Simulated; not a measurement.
# B2Cl3: structure types compared, part 2 of 4

Which of 2 starting structures gives the lowest energy for B2Cl3? Each is relaxed alike.

DFT PBE, scalar-relativistic, plane waves, PAW. Earlier steps stand in the parts before.

### 4 Relaxing cell and atoms (candidate A)

Contents of input.yaml:

```yaml
crystal:
  lattice:
    - [3.3861360394, 0.0, 0.0]
    - [-1.6930680197, 2.9324798308, 0.0]
    - [0.0, 0.0, 9.1275929783]
  atoms:
    - { symbol: B, position: [0.3333333333, 0.6666666667, 0.160456961] }
    - { symbol: B, position: [0.6666666667, 0.3333333333, 0.839543039] }
    - { symbol: Cl, position: [0.0, 0.0, 0.0] }
    - { symbol: Cl, position: [0.3333333333, 0.6666666667, 0.7030674273] }
    - { symbol: Cl, position: [0.6666666667, 0.3333333333, 0.2969325727] }
basis:
  ecutwfc: 420
kpoints:
  mp_grid: { grid: [12, 12, 4] }
hamiltonian:
  xc: pbe
scf:
  occupations: { method: gaussian, width: 0.1 }
output:
  forces: true
  stress: true
  eigenvalues: true
relax:
  adjacent_minimum: "off"
  f_tol: 0.01
  max_steps: 80
  cell: { stress_tol: 0.05 }
```

Launch:

```bash
$ dft run input.yaml --threads 1 --pin off --max-ram 2560MiB --backend cpu --events-out ev --progress --plain --runs-dir out
```

What it wrote:

```text
Warning: RAYON_NUM_THREADS=1 ignored (pool sized by the plan → 1); use --threads N
Engine: dft, aarch64-unknown-linux-gnu
Pseudopotentials: kind: paw
Pseudopotential: B, paw, valence charge 3, recommended cutoff 420 eV (normal), B.paw
Pseudopotential: Cl, paw, valence charge 7, recommended cutoff 420 eV (normal), Cl.paw
Functional definition: PBE
  parameter kappa = 0.804
  parameter beta = 0.06672455060314922
  exchange = pbe_x(kappa = kappa, mu = beta*pi^2/3)
  correlation = pbe_c(beta = beta)
Crystal: 5 atoms, lattice volume = 90.635 Å³
Basis set: ecut = 420 eV, 1759 PW (Γ), exchange–correlation on 48×48×128 points (8 copies of the dense FFT grid, shifted against one another)
Bands: 19, of which v1, the nominal top of the filled ones, is band 14 counted from 1 (13 counted from 0)
Symmetry: 12 space group operations
Space group: P-3m1 (ITA 164), of the structure as read, at distance tolerance 4.5e-5 Å
k-points: 69 of 576
Non-local potential: B, projectors of the file, l = 0: 2, l = 1: 2, l = 2: 1
Non-local potential: Cl, projectors of the file, l = 0: 2, l = 1: 2, l = 2: 2
PAW form: soft (Blöchl's): semilocal exchange-correlation on the pseudo side does not see the compensation charge
PAW one-centre angular grid: B, 110 points (default); XC on 64 Gauss nodes
PAW one-centre angular grid: Cl, 110 points (default); XC on 64 Gauss nodes
Initial density: superposition of atomic densities (neutral atoms: chi_scale 0, normalization atom), corrected by the library's trained network
Initial wavefunctions: pseudopotential atomic-orbital guess
Functional: x = pbe(κ = 0.804, μ = 0.2195149727645171), c = pbe(β = 0.06672455060314922)
SCF iter   1: F=—  HF=-3545.606564 eV  |F-HF|=—  |Δ(HF+E_count)|=         —  Δρ=3.71e-3  dr2=1.94e-2  ethr=1.77e-3  ⟨swp⟩=6.0  Hψ=6735  notcnv=0
preconditioner: auto → LDOS  [metal: Δε(μ)=0.019 eV  Ē_g=10.256 eV  σ=0.100 eV  W_gap=0.11  n_scr=12 (ndim 8)  ℏωp=20.3 eV  f_vac=0.088  D(μ)=5.17/eV (n_scr^D=50)  β→1.0]
SCF iter   2: F=—  HF=-3545.607020 eV  |F-HF|=—  |Δ(HF+E_count)|=   4.56e-4  Δρ=2.21e-3  dr2=5.01e-3  ethr=7.20e-5  ⟨swp⟩=2.4  Hψ=2627  notcnv=0
SCF iter   3: F=—  HF=-3545.605906 eV  |F-HF|=—  |Δ(HF+E_count)|=   1.11e-3  Δρ=9.18e-4  dr2=2.59e-3  ethr=1.85e-5  ⟨swp⟩=2.0  Hψ=2035  notcnv=0
SCF iter   4: F=—  HF=-3545.605691 eV  |F-HF|=—  |Δ(HF+E_count)|=   2.14e-4  Δρ=5.78e-4  dr2=1.09e-3  ethr=9.61e-6  ⟨swp⟩=1.0  Hψ=1242  notcnv=0
SCF iter   5: F=—  HF=-3545.605570 eV  |F-HF|=—  |Δ(HF+E_count)|=   1.22e-4  Δρ=2.50e-4  dr2=1.41e-4  ethr=4.05e-6  ⟨swp⟩=1.6  Hψ=1283  notcnv=0
SCF iter   6: F=—  HF=-3545.605547 eV  |F-HF|=—  |Δ(HF+E_count)|=   2.24e-5  Δρ=6.39e-5  dr2=7.06e-6  ethr=5.22e-7  ⟨swp⟩=2.7  Hψ=1955  notcnv=0
SCF iter   7: F=—  HF=-3545.605559 eV  |F-HF|=—  |Δ(HF+E_count)|=   1.18e-5  Δρ=2.12e-5  dr2=8.02e-7  ethr=2.62e-8  ⟨swp⟩=2.5  Hψ=2019  notcnv=0
SCF iter   8: F=—  HF=-3545.605559 eV  |F-HF|=—  |Δ(HF+E_count)|=   1.35e-7  Δρ=9.98e-6  dr2=1.95e-7  ethr=2.97e-9  ⟨swp⟩=2.3  Hψ=1926  notcnv=0
SCF iter   9: F=-3545.605559 eV  HF=-3545.605559 eV  |F-HF|=5.97e-9  |Δ(HF+E_count)|=   4.77e-8  Δρ=2.03e-6  dr2=8.86e-9  ethr=3.70e-10  ⟨swp⟩=8.2  Hψ=5430  notcnv=0
SCF 1 converged in 9 iterations: F = -3545.605559 eV  dr2 = 8.86e-9
relax step   1: F+E_penalty+E_count = -3545.60555897 eV  Δ(F+E_penalty+E_count) = +0.000e0 eV  max|allowed force component| = 3.731e-2 eV/Å  Δτ_max = 0.0000 Å  P = -0.280 GPa  Ω = 90.635 Å³  (9 SCF iters, dr2 threshold 1.00e-7 eV, accepted)
Crystal: 5 atoms, lattice volume = 89.107 Å³
Basis set: ecut = 420 eV, 1747 PW (Γ), exchange–correlation on 48×48×128 points (8 copies of the dense FFT grid, shifted against one another)
Initial density: handed on by an earlier stage of this run
Initial wavefunctions: those handed on with the density
iter 1 solved again at ethr=2.48e-5 eV; its pass at ethr=3.10e-3 eV (dr2=6.69e-3 eV) is discarded
SCF iter   1: F=—  HF=-3545.614089 eV  |F-HF|=—  |Δ(HF+E_count)|=         —  Δρ=2.35e-3  dr2=6.84e-3  ethr=2.48e-5  ⟨swp⟩=1.6  Hψ=8137  notcnv=0
preconditioner: auto → LDOS  [metal: Δε(μ)=0.026 eV  Ē_g=10.246 eV  σ=0.100 eV  W_gap=0.14  n_scr=12 (ndim 8)  ℏωp=20.4 eV  f_vac=0.074  D(μ)=3.80/eV (n_scr^D=38)  β→1.0]
SCF iter   2: F=—  HF=-3545.612849 eV  |F-HF|=—  |Δ(HF+E_count)|=   1.24e-3  Δρ=9.05e-4  dr2=9.34e-4  ethr=2.48e-5  ⟨swp⟩=2.2  Hψ=2004  notcnv=0
SCF iter   3: F=—  HF=-3545.612739 eV  |F-HF|=—  |Δ(HF+E_count)|=   1.10e-4  Δρ=5.07e-4  dr2=5.87e-4  ethr=3.46e-6  ⟨swp⟩=2.0  Hψ=2145  notcnv=0
SCF iter   4: F=—  HF=-3545.612633 eV  |F-HF|=—  |Δ(HF+E_count)|=   1.06e-4  Δρ=2.27e-4  dr2=9.31e-5  ethr=2.17e-6  ⟨swp⟩=2.4  Hψ=1983  notcnv=0
SCF iter   5: F=—  HF=-3545.612625 eV  |F-HF|=—  |Δ(HF+E_count)|=   8.53e-6  Δρ=6.05e-5  dr2=5.09e-6  ethr=3.45e-7  ⟨swp⟩=2.0  Hψ=2113  notcnv=0
SCF iter   6: F=-3545.612624 eV  HF=-3545.612625 eV  |F-HF|=2.69e-7  |Δ(HF+E_count)|=   4.18e-7  Δρ=1.56e-5  dr2=4.21e-7  ethr=1.85e-9  ⟨swp⟩=3.7  Hψ=6069  notcnv=0
SCF 2 converged in 6 iterations: F = -3545.612624 eV  dr2 = 4.21e-7
relax step   2: F+E_penalty+E_count = -3545.61262425 eV  Δ(F+E_penalty+E_count) = -7.065e-3 eV  max|allowed force component| = 8.353e-2 eV/Å  Δτ_max = 0.0453 Å  P = -0.208 GPa  Ω = 89.107 Å³  energy of the carried Pulay correction = +2.768e-4 eV  (6 SCF iters, dr2 threshold 5.00e-7 eV, accepted)
Crystal: 5 atoms, lattice volume = 89.500 Å³
iter 1 solved again at ethr=3.38e-6 eV; its pass at ethr=3.10e-3 eV (dr2=9.12e-4 eV) is discarded
SCF iter   1: F=—  HF=-3545.614454 eV  |F-HF|=—  |Δ(HF+E_count)|=         —  Δρ=9.14e-4  dr2=7.88e-4  ethr=3.38e-6  ⟨swp⟩=2.4  Hψ=7701  notcnv=0
preconditioner: auto → LDOS  [metal: Δε(μ)=0.017 eV  Ē_g=10.297 eV  σ=0.100 eV  W_gap=0.10  n_scr=12 (ndim 8)  ℏωp=20.4 eV  f_vac=0.085  D(μ)=3.96/eV (n_scr^D=38)  β→1.0]
SCF iter   2: F=—  HF=-3545.614357 eV  |F-HF|=—  |Δ(HF+E_count)|=   9.75e-5  Δρ=4.71e-4  dr2=2.88e-4  ethr=2.92e-6  ⟨swp⟩=2.0  Hψ=2172  notcnv=0
SCF iter   3: F=—  HF=-3545.614321 eV  |F-HF|=—  |Δ(HF+E_count)|=   3.58e-5  Δρ=1.58e-4  dr2=5.64e-5  ethr=1.06e-6  ⟨swp⟩=2.0  Hψ=2028  notcnv=0
SCF iter   4: F=—  HF=-3545.614312 eV  |F-HF|=—  |Δ(HF+E_count)|=   9.56e-6  Δρ=6.26e-5  dr2=1.52e-5  ethr=2.09e-7  ⟨swp⟩=2.8  Hψ=2265  notcnv=0
SCF iter   5: F=—  HF=-3545.614310 eV  |F-HF|=—  |Δ(HF+E_count)|=   1.93e-6  Δρ=2.62e-5  dr2=1.37e-6  ethr=5.64e-8  ⟨swp⟩=1.6  Hψ=1350  notcnv=0
SCF iter   6: F=-3545.614309 eV  HF=-3545.614309 eV  |F-HF|=9.66e-8  |Δ(HF+E_count)|=   2.11e-7  Δρ=6.39e-6  dr2=1.37e-7  ethr=1.62e-9  ⟨swp⟩=5.0  Hψ=5571  notcnv=0
SCF 3 converged in 6 iterations: F = -3545.614309 eV  dr2 = 1.37e-7
relax step   3: F+E_penalty+E_count = -3545.61430928 eV  Δ(F+E_penalty+E_count) = -1.685e-3 eV  max|allowed force component| = 1.127e-2 eV/Å  Δτ_max = 0.0272 Å  P = -0.002 GPa  Ω = 89.500 Å³  energy of the carried Pulay correction = +2.052e-4 eV  (6 SCF iters, dr2 threshold 4.36e-7 eV, accepted)
[... 11 lines left out ...]
relax step   4: F+E_penalty+E_count = -3545.61480880 eV  Δ(F+E_penalty+E_count) = -4.995e-4 eV  max|allowed force component| = 1.222e-2 eV/Å  Δτ_max = 0.0199 Å  P = +0.111 GPa  Ω = 89.911 Å³  energy of the carried Pulay correction = +1.307e-4 eV  (6 SCF iters, dr2 threshold 3.52e-8 eV, accepted)
[... 11 lines left out ...]
relax step   5: F+E_penalty+E_count = -3545.61510702 eV  Δ(F+E_penalty+E_count) = -2.982e-4 eV  max|allowed force component| = 8.092e-3 eV/Å  Δτ_max = 0.0209 Å  P = +0.040 GPa  Ω = 90.761 Å³  energy of the carried Pulay correction = -2.263e-5 eV  (6 SCF iters, dr2 threshold 7.27e-8 eV, accepted)
[... 12 lines left out ...]
relax step   6: F+E_penalty+E_count = -3545.61513604 eV  Δ(F+E_penalty+E_count) = -2.901e-5 eV  max|allowed force component| = 1.913e-3 eV/Å  Δτ_max = 0.0203 Å  P = +0.001 GPa  Ω = 91.516 Å³  energy of the carried Pulay correction = -1.575e-4 eV  (7 SCF iters, dr2 threshold 1.36e-8 eV, accepted)
[... 13 lines left out ...]
relax step   7: F+E_penalty+E_count = -3545.61511185 eV  Δ(F+E_penalty+E_count) = +2.419e-5 eV  max|allowed force component| = 3.937e-4 eV/Å  Δτ_max = 0.0056 Å  P = -0.000 GPa  Ω = 91.699 Å³  energy of the carried Pulay correction = -1.901e-4 eV  (9 SCF iters, accepted)
Initial wavefunctions: pseudopotential atomic-orbital guess (no wavefunctions were taken with the density)
iter 1 solved again at ethr=2.77e-7 eV; its pass at ethr=3.10e-3 eV (dr2=7.48e-5 eV) is discarded
SCF iter   1: F=—  HF=-3545.615502 eV  |F-HF|=—  |Δ(HF+E_count)|=         —  Δρ=3.69e-5  dr2=1.24e-7  ethr=2.77e-7  ⟨swp⟩=3.1  Hψ=10616  notcnv=0
preconditioner: auto → LDOS  [metal: Δε(μ)=0.022 eV  Ē_g=10.300 eV  σ=0.100 eV  W_gap=0.12  n_scr=12 (ndim 8)  ℏωp=20.1 eV  f_vac=0.110  D(μ)=3.93/eV (n_scr^D=38)  β→1.0]
SCF iter   2: F=—  HF=-3545.615514 eV  |F-HF|=—  |Δ(HF+E_count)|=   1.13e-5  Δρ=2.18e-6  dr2=3.28e-9  ethr=4.59e-10  ⟨swp⟩=2.5  Hψ=2388  notcnv=0
SCF iter   3: F=—  HF=-3545.615514 eV  |F-HF|=—  |Δ(HF+E_count)|=   3.72e-9  Δρ=7.31e-7  dr2=7.80e-10  ethr=1.22e-11  ⟨swp⟩=2.0  Hψ=2162  notcnv=0
SCF iter   4: F=—  HF=-3545.615514 eV  |F-HF|=—  |Δ(HF+E_count)|=  1.37e-10  Δρ=3.49e-7  dr2=3.36e-10  ethr=2.89e-12  ⟨swp⟩=2.0  Hψ=2057  notcnv=0
SCF iter   5: F=—  HF=-3545.615514 eV  |F-HF|=—  |Δ(HF+E_count)|=  3.27e-11  Δρ=1.86e-7  dr2=8.10e-11  ethr=1.24e-12  ⟨swp⟩=2.0  Hψ=1946  notcnv=0
SCF iter   6: F=-3545.615514 eV  HF=-3545.615514 eV  |F-HF|=9.09e-12  |Δ(HF+E_count)|=  7.73e-12  Δρ=5.95e-8  dr2=1.01e-11  ethr=1.00e-12  ⟨swp⟩=4.0  Hψ=4198  notcnv=0
SCF 8 converged in 6 iterations: F = -3545.615514 eV  dr2 = 1.01e-11
relax step   8: F+E_penalty+E_count = -3545.61551376 eV  Δ(F+E_penalty+E_count) = -4.019e-4 eV  max|allowed force component| = 3.987e-4 eV/Å  Δτ_max = 0.0000 Å  P = +0.005 GPa  Ω = 91.699 Å³  stress off target by 2.04e-2 GPa  SCF on the basis re-selected at this cell (its energy is not comparable with the rows above)  (6 SCF iters)
basis re-selected at this cell: Δ(F+E_penalty+E_count) = -4.019e-4 eV, ΔP = +0.005 GPa vs the last step (what re-selecting the basis moved, of the pressure what is left beyond the Pulay correction that the steps carried, after the strain that the cell walked since its last selection, with what the two solves' SCF thresholds leave and, on support functions, any second-order correction that the steps lacked; it is no measure of the basis error at this ecutwfc). This SCF's stress stands 2.04e-2 GPa from its target on what of the cell is left free (relax.cell.stress_tol is 5.00e-2 GPa) and its largest allowed force component is 3.99e-4 eV/Å (relax.f_tol is 1.00e-2 eV/Å): within both
SCF converged after 6 iterations
Free energy (F): -3545.615514 eV
Harris-Foulkes:  -3545.615514 eV  (|F-HF|=9.09e-12)
Internal energy: -3545.595845 eV  (E = F + TS)
E sigma→0 (E₀):  -3545.605680 eV
Entropy (-TS):   -0.019668 eV (-3.934 meV/atom)
Fermi energy:    5.385468 eV
--- Per-component energies (eV) ---
  E_band       = -62.826988
  E_kinetic    = 552.330245
  E_local      = -1030.735094  (includes V_loc(G=0)·N_el)
  E_nonlocal   = 117.922883
  E_hartree    = 362.109730
  E_xc         = -377.785888
  E_vxc        = -432.249245  (∫ρ·V_xc dr)
  E_paw        = -2133.350804  (= ΣΔE_a)
  E_vpaw       = 5.684527  (= ΣTr[D̂ρ^β])
  E_aug_tail   = 0.000272  (compensation charges beyond the density's cutoff)
  E_ewald      = -1036.087189
  E_smearing   = -0.019668  (= −TS)
  E_closure    = -0.000000  (closes the sum)
  Σ components = -3545.615514   (vs F -3545.615514, Δ=0.00e0)
--- Forces (eV/Å), atoms counted from 1 ---
  atom   1  B      0.00000000     0.00000000    -0.00039870
  atom   2  B     -0.00000000    -0.00000000     0.00039870
  atom   3  Cl     0.00000000     0.00000000     0.00000000
  atom   4  Cl    -0.00000000    -0.00000000    -0.00005687
  atom   5  Cl     0.00000000     0.00000000     0.00005687
  max |Σ_I F_I| component: 2.78e-17 eV/Å
--- Stress (GPa, compression-positive) ---
       -0.002996       0.000000      -0.000000
       -0.000000      -0.002996       0.000000
       -0.000000       0.000000       0.020374
  P = ⅓ Tr σ = 0.0048 GPa (0.048 kbar)
--- Band table (eV; the first three rows and the last of 69) ---
  k-point 0: bands = ["-12.8095", "-12.1381", "-11.6374", "-3.3872", "-1.3416", "1.3030", "1.6633", "1.6633", "1.7841", "1.7841", "1.8338", "1.8338", "4.1629", "5.8892", "6.5679", "7.1155", "7.1155", "8.2745", "8.2745"]
  k-point 1: bands = ["-12.8057", "-12.1515", "-11.6268", "-3.4233", "-1.2300", "1.1456", "1.6628", "1.6628", "1.7880", "1.7880", "1.8303", "1.8303", "4.3289", "5.7897", "6.5856", "7.1148", "7.1148", "8.2763", "8.2763"]
  k-point 2: bands = ["-12.8018", "-12.1646", "-11.6166", "-3.4572", "-1.1105", "0.9858", "1.6622", "1.6622", "1.7927", "1.7927", "1.8261", "1.8261", "4.5068", "5.6736", "6.6010", "7.1139", "7.1139", "8.2781", "8.2781"]
  k-point 68: bands = ["-11.2531", "-11.0358", "-11.0358", "-3.1520", "-3.1520", "-1.8516", "-1.2368", "-1.2368", "-0.7737", "0.6386", "0.6386", "1.0086", "4.7041", "4.7041", "7.5765", "8.2355", "8.2355", "9.1858", "10.0143"]
--- Relaxed structure (7 steps of the walk, 7 accepted, 1 SCFs on fresh bases) ---
  F+E_penalty+E_count = -3545.61551376 eV   max|allowed force component| = 3.987e-4 eV/Å   (the final SCF, on the basis selected at the relaxed cell)
  cell:  # Å, volume = 91.6991 Å³
    - [3.34232617327357, -1.3353725904837046e-32, -3.195503981321446e-18]
    - [-1.671163086636785, 2.894539373788541, 1.597751990660741e-18]
    - [-8.613729443415925e-18, 5.791973499561979e-32, 9.478442611100943]
  atoms:
    - { symbol: B, position: [0.3333333333333333, 0.6666666666666666, 0.1580759707461861] }
    - { symbol: B, position: [0.6666666666666666, 0.3333333333333333, 0.841924029253814] }
    - { symbol: Cl, position: [-1.2591457861370281e-33, -3.4000915237500396e-34, -1.520421412392906e-19] }
    - { symbol: Cl, position: [0.3333333333333333, 0.6666666666666666, 0.7083924289238024] }
    - { symbol: Cl, position: [0.6666666666666666, 0.3333333333333333, 0.2916075710761978] }
```

It took 62 s on 1 thread of Arm Neoverse V1, shared host; peak memory 0.4 GiB.

The steps of the relaxation:

| step | energy from step 1 (eV/cell) | largest force component (eV/Å) | pressure (GPa) | volume (Å³) |
| --- | --- | --- | --- | --- |
| 1 | 0.0000 | 0.0373 | -0.28 | 90.63 |
| 2 | -0.0071 | 0.0835 | -0.21 | 89.11 |
| 3 | -0.0087 | 0.0113 | 0.00 | 89.50 |
| 4 | -0.0093 | 0.0122 | 0.11 | 89.91 |
| 5 | -0.0095 | 0.0081 | 0.04 | 90.76 |
| 6 | -0.0096 | 0.0019 | 0.00 | 91.52 |
| 7 | -0.0096 | 0.0004 | 0.00 | 91.70 |
| 8 | -0.0100 | 0.0004 | 0.00 | 91.70 |

Step 1 is the start. Step 8 repeats the geometry before it on a plane-wave basis chosen anew for that cell, so its energy need not be comparable with the rows above.

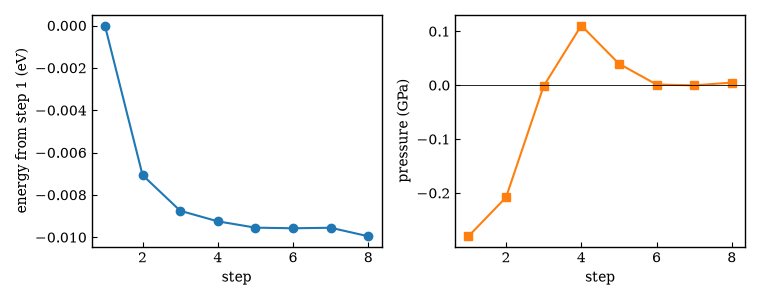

Energy and pressure along the relaxation.

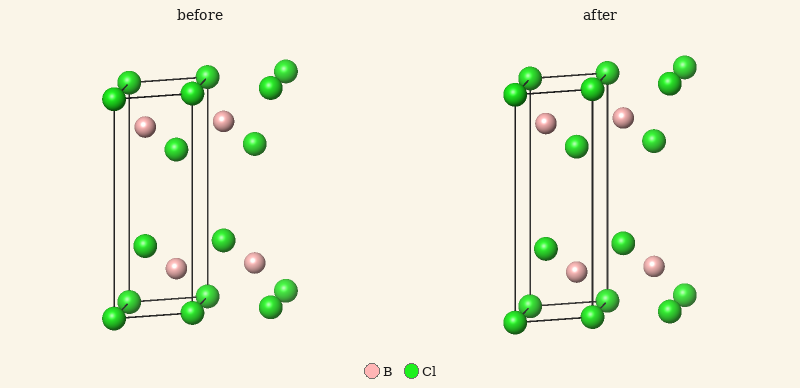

Before and after, at one scale.

|  | before | after | change |
| --- | --- | --- | --- |
| a (Å) | 3.386 | 3.342 | -1.3 % |
| b (Å) | 3.386 | 3.342 | -1.3 % |
| c (Å) | 9.128 | 9.478 | +3.8 % |
| volume (Å³/atom) | 18.13 | 18.34 | +1.2 % |
| shortest distance (Å) | 2.318 | 2.308 | -0.4 % |
| space group (0.01 Å) | P-3m1 | P-3m1 | same |

The run keeps the 12 symmetry operations of the start, so it could not have lowered the symmetry.

### 5 Candidate B: La2O3 type (P321, No. 150)

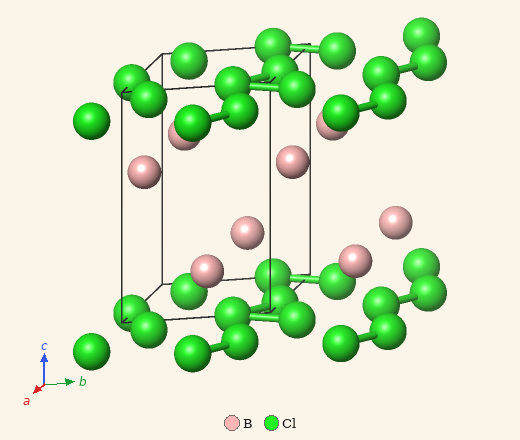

The start of candidate B, seen slightly off an axis (boron pink, chlorine green); 2×2×1 cells, with atoms on the faces drawn twice.

```
B Cl
1.0
     3.98416    0.00000    0.00000
    -1.99208    3.45039    0.00000
     0.00000    0.00000    6.20435
B Cl
2 3
Cartesian
  0.0000 2.3003 1.5511
  1.9921 1.1501 4.6533
  0.4980 0.8626 0.0000
  2.9881 0.0000 0.0000
  -1.4941 2.5878 0.0000
```

### 6 A first look at the start (candidate B)

Contents of input.yaml:

```yaml
crystal:
  lattice:
    - [3.9841628413, 0.0, 0.0]
    - [-1.9920814207, 3.4503862334, 0.0]
    - [0.0, 0.0, 6.2043450766]
  atoms:
    - { symbol: B, position: [0.3333333333, 0.6666666667, 0.25] }
    - { symbol: B, position: [0.6666666667, 0.3333333333, 0.75] }
    - { symbol: Cl, position: [0.25, 0.25, 0.0] }
    - { symbol: Cl, position: [0.75, 0.0, 0.0] }
    - { symbol: Cl, position: [0.0, 0.75, 0.0] }
basis:
  ecutwfc: 420
kpoints:
  mp_grid: { grid: [6, 6, 4] }
hamiltonian:
  xc: pbe
scf:
  occupations: { method: gaussian, width: 0.1 }
  lower_state_search: "off"
output:
  forces: true
  stress: true
  eigenvalues: true
```

Launch:

```bash
$ dft run input.yaml --threads 1 --pin off --max-ram 2560MiB --backend cpu --events-out ev --progress --plain --runs-dir out
```

What it wrote:

```text
[... 32 lines left out ...]
SCF 1 converged in 7 iterations: F = -3524.924007 eV  dr2 = 5.75e-8
SCF converged after 7 iterations
Free energy (F): -3524.924007 eV
Harris-Foulkes:  -3524.924007 eV  (|F-HF|=2.99e-8)
Internal energy: -3524.913674 eV  (E = F + TS)
E sigma→0 (E₀):  -3524.918841 eV
Entropy (-TS):   -0.010333 eV (-2.067 meV/atom)
Fermi energy:    6.643423 eV
--- Per-component energies (eV) ---
  E_band       = -94.856283
  E_kinetic    = 610.790836
  E_local      = -1903.395668  (includes V_loc(G=0)·N_el)
  E_nonlocal   = 124.922382
  E_hartree    = 761.288149
  E_xc         = -393.288910
  E_vxc        = -452.941456  (∫ρ·V_xc dr)
  E_paw        = -2135.496595  (= ΣΔE_a)
  E_vpaw       = 3.195010  (= ΣTr[D̂ρ^β])
  E_aug_tail   = 0.000274  (compensation charges beyond the density's cutoff)
  E_ewald      = -589.734141
  E_smearing   = -0.010333  (= −TS)
  E_closure    = -0.000000  (closes the sum)
  Σ components = -3524.924007   (vs F -3524.924007, Δ=0.00e0)
--- Forces (eV/Å), atoms counted from 1 ---
  atom   1  B     -0.00000000     0.00000000    -0.79485332
  atom   2  B     -0.00000000    -0.00000000     0.79485332
  atom   3  Cl    12.42557995    21.52173578    -0.00000000
  atom   4  Cl   -24.85115989    -0.00000000    -0.00000000
  atom   5  Cl    12.42557995   -21.52173578     0.00000000
  max |Σ_I F_I| component: 3.55e-15 eV/Å
--- Stress (GPa, compression-positive) ---
       99.357272       0.000000       0.000000
        0.000000      99.357272      -0.000000
        0.000000      -0.000000      -6.341938
  P = ⅓ Tr σ = 64.1242 GPa (641.242 kbar)
--- Band table (eV; the first three rows and the last of 24) ---
  k-point 0: bands = ["-22.0889", "-10.7065", "-10.7065", "-8.8117", "-6.6671", "-4.8768", "-4.8768", "-0.2873", "1.3995", "1.3995", "1.8172", "4.0885", "7.1659", "7.1659", "8.4587", "8.6195", "9.8737", "9.8737", "11.1222"]
  k-point 1: bands = ["-22.0888", "-10.7064", "-10.7064", "-8.8100", "-6.6789", "-4.8764", "-4.8764", "-0.2905", "1.3948", "1.3962", "2.1193", "3.7254", "7.1048", "7.1358", "7.7993", "9.3767", "9.9504", "10.0201", "11.1230"]
  k-point 2: bands = ["-22.0888", "-10.7063", "-10.7063", "-8.8083", "-6.6907", "-4.8760", "-4.8760", "-0.2934", "1.3915", "1.3915", "2.8266", "2.9526", "7.0770", "7.0770", "7.5446", "9.7062", "10.0959", "10.0959", "11.1427"]
  k-point 23: bands = ["-21.5988", "-13.0829", "-13.0829", "-5.1254", "-4.4225", "-3.9926", "-3.9926", "-1.2036", "-1.2036", "4.2397", "4.2397", "5.6850", "5.6850", "6.3221", "7.2870", "8.2791", "8.2791", "8.3529", "9.3022"]
```

Run time: 4.7 s. Hardware: 1 thread of Arm Neoverse V1, shared host; peak memory 0.29 GiB.

From the probe: pressure 64.1 GPa, largest force 24.85 eV/Å, gap on this mesh none (metal). Stress or forces are large, so a loose relaxation on a coarse mesh comes first.

(Continued in part 3 of 4.)
